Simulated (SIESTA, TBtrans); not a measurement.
# Transport through 17 atomic layers of GaAs(001), As-terminated, between Au(100) leads (relaxed at zero bias, lead layers held), part 3 of 3

A study of how the conductance of 17 atomic layers of GaAs(001), As-terminated, between Au(100) leads (relaxed at zero bias, lead layers held) changes with the level of theory. The current runs along the third cell vector; the first and last atoms are layers of the leads.

SIESTA 5.4.2 and TBtrans 5.4.2; PBE, numerical atomic orbitals (DZP), PseudoDojo norm-conserving files converted to PSML; other levels are named step by step (the session's first sound run).

So far, conductance (G₀): step 5 (T(E) at 0 V, case PBE, DZP, periodic) 0.0152. Also open channels of the lead: step 5 1.92.

## (6) The junction at zero bias, case basis SZP

This step: PBE, numerical atomic orbitals (SZP), PseudoDojo norm-conserving files converted to PSML; periodic run of the junction (SIESTA 5.4.2).

Changed here: basis SZP. A smaller basis is cheaper as a rule and a larger one more complete; the conductance shows what that is worth. The electrode was run again at this level first.

Input file DEV.fdf:

```
SystemLabel DEV
NumberOfAtoms 43
NumberOfSpecies 3
%block ChemicalSpeciesLabel
  1 79 Au
  2 33 As
  3 31 Ga
%endblock ChemicalSpeciesLabel
LatticeConstant 1.0 Ang
%block LatticeVectors
  4.170000 0.000000 0.000000
  0.000000 4.170000 0.000000
  0.000000 0.000000 50.695867
%endblock LatticeVectors
AtomicCoordinatesFormat Ang
%block AtomicCoordinatesAndAtomicSpecies
  0.000000 0.000000 1.042500 1
  2.085000 2.085000 1.042500 1
  2.085000 0.000000 3.127500 1
  0.000000 2.085000 3.127500 1
  0.000000 0.000000 5.212500 1
  2.085000 2.085000 5.212500 1
  2.085000 0.000000 7.297500 1
  0.000000 2.085000 7.297500 1
  -0.000000 0.000000 9.320625 1
  2.085000 2.085000 9.307146 1
  2.085000 -0.000000 11.218546 1
  -0.000000 2.085000 11.552223 1
  0.000000 -0.000000 13.155672 2
  2.085000 -0.000000 14.568672 3
  2.085000 2.085000 15.926591 2
  -0.000000 2.085000 17.322482 3
  0.000000 -0.000000 18.706589 2
  2.085000 -0.000000 20.105572 3
  2.085000 2.085000 21.506542 2
  -0.000000 2.085000 22.908579 3
  -0.000000 -0.000000 24.312873 2
  2.085000 -0.000000 25.713131 3
  2.085000 2.085000 27.117141 2
  0.000000 2.085000 28.513604 3
  0.000000 -0.000000 29.911820 2
  2.085000 0.000000 31.292605 3
  2.085000 2.085000 32.681597 2
  -0.000000 2.085000 34.044703 3
  0.000000 0.000000 35.459712 2
  2.085000 -0.000000 37.063965 1
  0.000000 2.085000 37.390297 1
  0.000000 -0.000000 39.308042 1
  2.085000 2.085000 39.326824 1
  2.085000 0.000000 41.355644 1
  -0.000000 2.085000 41.363457 1
  0.000000 0.000000 43.398367 1
  2.085000 2.085000 43.398367 1
  2.085000 0.000000 45.483367 1
  0.000000 2.085000 45.483367 1
  0.000000 0.000000 47.568367 1
  2.085000 2.085000 47.568367 1
  2.085000 0.000000 49.653367 1
  0.000000 2.085000 49.653367 1
%endblock AtomicCoordinatesAndAtomicSpecies
XC.Functional GGA
XC.Authors PBE
PAO.BasisSize SZP
PAO.EnergyShift 0.01 Ry
PAO.SplitNorm 0.15
Mesh.Cutoff 300 Ry
ElectronicTemperature 300 K
Spin non-polarized
MaxSCFIterations 200
SCF.MustConverge true
SCF.DM.Tolerance 0.0001
SCF.H.Tolerance 0.001 eV
SCF.Mixer.Method Pulay
SCF.Mixer.Weight 0.05
SCF.Mixer.History 10
WriteMullikenPop 1
%block kgrid.MonkhorstPack
  6 0 0 0.0
  0 6 0 0.0
  0 0 2 0.0
%endblock kgrid.MonkhorstPack
%block TS.Elecs
  Left
  Right
%endblock TS.Elecs
%block TS.Elec.Left
  HS ELEC.TSHS
  DM-init bulk
  chemical-potential Left
  semi-inf-direction -A3
  electrode-position 1
  bulk true
  Eta 0.0001 eV
  Out-of-core true
  tbt.Out-of-core false
%endblock TS.Elec.Left
%block TS.Elec.Right
  HS ELEC.TSHS
  DM-init bulk
  chemical-potential Right
  semi-inf-direction +A3
  electrode-position end -1
  bulk true
  Eta 0.0001 eV
  Out-of-core true
  tbt.Out-of-core false
%endblock TS.Elec.Right
%block TS.ChemPots
  Left
  Right
%endblock TS.ChemPots
%block TS.ChemPot.Left
  mu V/2
  contour.eq
    begin
      C-Left
      T-Left
    end
%endblock TS.ChemPot.Left
%block TS.Contour.C-Left
  part circle
  from -130.0 eV + V/2 to -10 kT + V/2
  points 40
  method g-legendre
%endblock TS.Contour.C-Left
%block TS.Contour.T-Left
  part tail
  from prev to inf
  points 10
  method g-fermi
%endblock TS.Contour.T-Left
%block TS.ChemPot.Right
  mu -V/2
  contour.eq
    begin
      C-Right
      T-Right
    end
%endblock TS.ChemPot.Right
%block TS.Contour.C-Right
  part circle
  from -130.0 eV - V/2 to -10 kT - V/2
  points 40
  method g-legendre
%endblock TS.Contour.C-Right
%block TS.Contour.T-Right
  part tail
  from prev to inf
  points 10
  method g-fermi
%endblock TS.Contour.T-Right
TS.Elecs.Neglect.Principal true
TS.Contours.Eq.Pole 2.5 eV
%block TS.Contours.nEq
  neq
%endblock TS.Contours.nEq
%block TS.Contour.nEq.neq
  part line
  from -|V|/2 - 5 kT to |V|/2 + 5 kT
  delta 0.02 eV
  method mid-rule
%endblock TS.Contour.nEq.neq
Diag.ParallelOverK true
SaveElectrostaticPotential true
DM.UseSaveDM true
SolutionMethod diagon
TS.HS.Save true
```

Run with:

```bash
$ OMP_NUM_THREADS=1 mpirun -n 4 siesta DEV.fdf > szp.scf0.out
```

What it wrote:

```text
[...]
initatomlists: Number of atoms, orbitals, and projectors:     43   576   956
siesta: k-grid: Number of k-points = 46
Attempting to read DM from file... Failed...
InitMesh: MESH = 48 x 48 x 540 = 1244160
[...]
iscf     Eharris(eV)        E_KS(eV)     FreeEng(eV)     dDmax    Ef(eV) dHmax(eV)
[...]
scf:   28  -147411.383294  -147411.383294  -147411.402972  0.000015 -2.532733  0.001113
   scf:   29  -147411.383294  -147411.383294  -147411.402972  0.000031 -2.532701  0.001104
   scf:   30  -147411.383295  -147411.383294  -147411.402973  0.000023 -2.532710  0.001076
   scf:   31  -147411.383294  -147411.383294  -147411.402973  0.000022 -2.532735  0.000582
[...]
SCF Convergence by DM+H criterion
max |DM_out - DM_in|         :     0.0000218694
max |H_out - H_in|      (eV) :     0.0005824991
SCF cycle converged after 31 iterations
siesta:         Total = -147411.383294
siesta:         Fermi =      -2.532735
Job completed
```

Elapsed: 5.2 min, on 4 MPI ranks of Arm Neoverse V2, shared host; peak memory 1.5 GiB.

Numbers from this step:

| Property | Result |
| --- | --- |
| free energy | -147411.4030 eV |
| Fermi energy | -2.533 eV |
| orbitals | 576 |
| lead step | -0.02925 eV |

Counted from each run's Fermi level, the end layer's on-site energies lie 0.029 eV from those of the bulk electrode, a small step on average. The largest force on an atom between the electrode layers is 0.77 eV/Å.

## (7) Transmission at zero bias, case basis SZP

This step: PBE, numerical atomic orbitals (SZP), PseudoDojo norm-conserving files converted to PSML; Hamiltonian of the periodic cell between leads' self-energies (TBtrans 5.4.2).

Input file TBT.fdf:

```
TS.Voltage 0 eV
TBT.HS DEV.TSHS
%block TBT.k
  12 0 0 0.0
  0 12 0 0.0
  0 0 1 0.0
%endblock TBT.k
%block TBT.Contour.line
  from -1.02 eV to 1.02 eV
  delta 0.04 eV
  method mid-rule
%endblock TBT.Contour.line
TBT.T.Bulk true
TBT.DOS.Gf true
TBT.T.Eig 0
TBT.Elecs.Eta 0.0001 eV
%include DEV.fdf
```

Run with:

```bash
$ OMP_NUM_THREADS=1 mpirun -n 4 tbtrans TBT.fdf > szp.tbt0.out
```

What it wrote:

```text
[set-up: chosen lines alone; mixer, timer, moment and ruler lines and repeats of a warning are left out throughout]
                           *  WELCOME TO TBtrans  *
reinit: Reading from file TBT.fdf
reinit: System Label: DEV
tbt: Number of transport k-points = 74
tbt: Electronic temperature (reference)             =  300.0000 K
tbt: No applied bias
tbt:           >> Electrodes <<
tbt: >> Left
tbt:   Chemical shift                               =    0.000000 eV
tbt:   Electronic temperature                       =  300.000000 K
[...]
tbt:   Electronic temperature                       =  300.000000 K
tbt:   Electrode self-energy imaginary Eta          =  0.1000E-03 eV
ts:              >> TBtrans contour <<
 Left principal cell is perfect!
 Right principal cell is perfect!
Region (27): [A]-device
  [ 9 -- 35 ]
  [ 1 -- 8 ]
  [ 9 -- 14 ]
  [ 36 -- 43 ]
  [ 29 -- 35 ]
Region (5): [TRI] device region
tbt: [memory] sum of electrode and sparse: 9.629 MB
tbt: Estimated file size of DEV.TBT.nc: 8.345 MB
[...]
Currents (ensure entire Fermi function window):
Left -> Right, V [V] / I [A]:  0.00000     V /  0.00000     A
Left -> Right, V [V] / P [W]:  0.00000     V /  0.00000     W
```

Run time: 1.9 min. Hardware: 4 MPI ranks; peak memory 0.21 GiB.

Numbers from this step:

| Item | Value |
| --- | --- |
| transmission at the Fermi level | 0.01203 |
| open channels of the lead | 1.868 |
| conductance | 0.01274 G₀ |
| conductance per area | 5.68e12 S/m² |

One spin. Transmission against energy, zero at the Fermi level:

| energy (eV) | transmission |
| --- | --- |
| -1.000 | 0.0888 |
| -0.960 | 0.113 |
| -0.800 | 0.0462 |
| -0.600 | 0.0126 |
| -0.400 | 0.00966 |
| -0.240 | 0.0338 |
| -0.200 | 0.0209 |
| 0.000 | 0.0120 |
| 0.200 | 0.0181 |
| 0.400 | 0.0323 |
| 0.600 | 0.0513 |
| 0.800 | 0.112 |
| 1.000 | 0.187 |

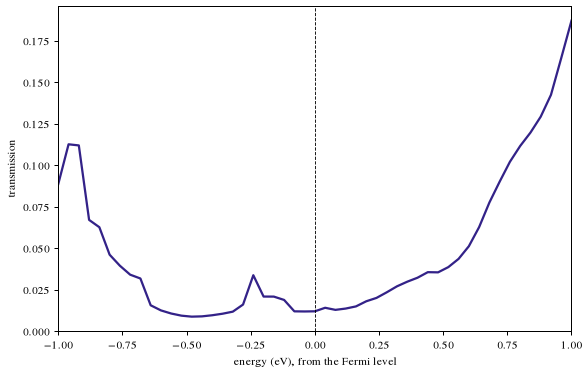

Transmission against energy.

The conductance is 0.0127 G0, 16 % under that of the case PBE, DZP, periodic. A single transverse k-point gives 56 % of T at the Fermi level, so the value hangs on the mesh. Per area that is a resistance of 0.176 Ω µm².

## (8) Levels compared

This step: transmission of one junction over levels of basis, functional and code, with cost (SIESTA post-processed).

The levels are set side by side. They share one geometry, unless a row names other leads, so they differ by the settings that each row names.

Times from shared hosts. Ladder, by row:

| level | program | T at E_F, sum over listed spins | conductance (G0) | r.m.s. of T(E) from the first row | core-minutes, all zero-bias steps |
| --- | --- | --- | --- | --- | --- |
| PBE, DZP, periodic | TBtrans | 0.01444 | 0.01518 | 0 | 68.85 |
| basis SZP | TBtrans | 0.01203 | 0.01274 | 0.01337 | 28.55 |

1e-10 stands for smaller values and for energies where a level's lead has no channel. Table of transmission by energy, zero at the Fermi level:

| energy (eV) | PBE, DZP, periodic | basis SZP |
| --- | --- | --- |
| -1.000 | 0.138 | 0.0888 |
| -0.960 | 0.0766 | 0.113 |
| -0.920 | 0.114 | 0.112 |
| -0.800 | 0.0496 | 0.0462 |
| -0.600 | 0.0128 | 0.0126 |
| -0.400 | 0.00960 | 0.00966 |
| -0.200 | 0.0270 | 0.0209 |
| -0.120 | 0.0318 | 0.0189 |
| 0.000 | 0.0144 | 0.0120 |
| 0.200 | 0.0269 | 0.0181 |
| 0.400 | 0.0462 | 0.0323 |
| 0.600 | 0.0654 | 0.0513 |
| 0.800 | 0.118 | 0.112 |
| 1.000 | 0.205 | 0.187 |

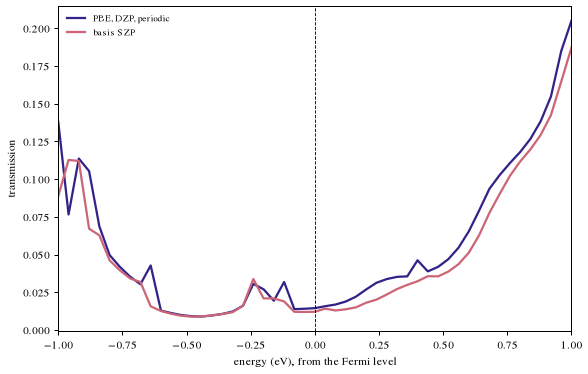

Transmission, plotted against energy.

## (9) Outcome

| Item | Value |
| --- | --- |
| conductance, PBE, DZP, periodic | 0.0152 G₀ |
| conductance, basis SZP | 0.0127 G₀ |
| largest force component left on a free atom in the relaxation shown, at its settings | 0.0887 eV/Å |

What this shows: The conductance is 0.0152 G0 by PBE, DZP, periodic and spans 0.0127 (basis SZP) to 0.0152 G0 (PBE, DZP, periodic) over the 2 levels of the ladder counted here; side tests aren't counted. So the choice matters moderately. In the case PBE, DZP, periodic the junction passes 0.79 % of what the lead's channels allow. Among rungs that give a conductance the cost spans 29 to 69 core-minutes on shared hosts, where costs within about 30 % count as alike and the number of cycles enters too; no other level comes within 10 % of the conductance by PBE, DZP, periodic. In the case basis SZP T(E) doesn't run one way near the Fermi level; it lies from 0.012 to 0.014 within 0.08 eV. The transverse mesh and the energy step were not refined, so the conductance is not shown to be converged. The barrier is strained to the lead's lattice, with one termination and registry; semilocal functionals give it too small a gap. Spin-orbit coupling is left out. Of the session's 8 records, 1 is not shown: repeated electrode runs and relaxations, cycles of the same form as earlier ones, some side tests of settings, or summaries that rest on unsound runs.

[Logs are printed without paths, hosts, clocks, repeated set-up lines and the standing remarks that a program may print on its own settings, such as how far it seeks lower states.]

[Hosts, paths, dates, database ids (printed as entryN), source tags and the programs' standing remarks are cut or masked in the printed files.]

[The hand estimate by Mott's formula is printed only where it lies within 25 % of the full integral.]
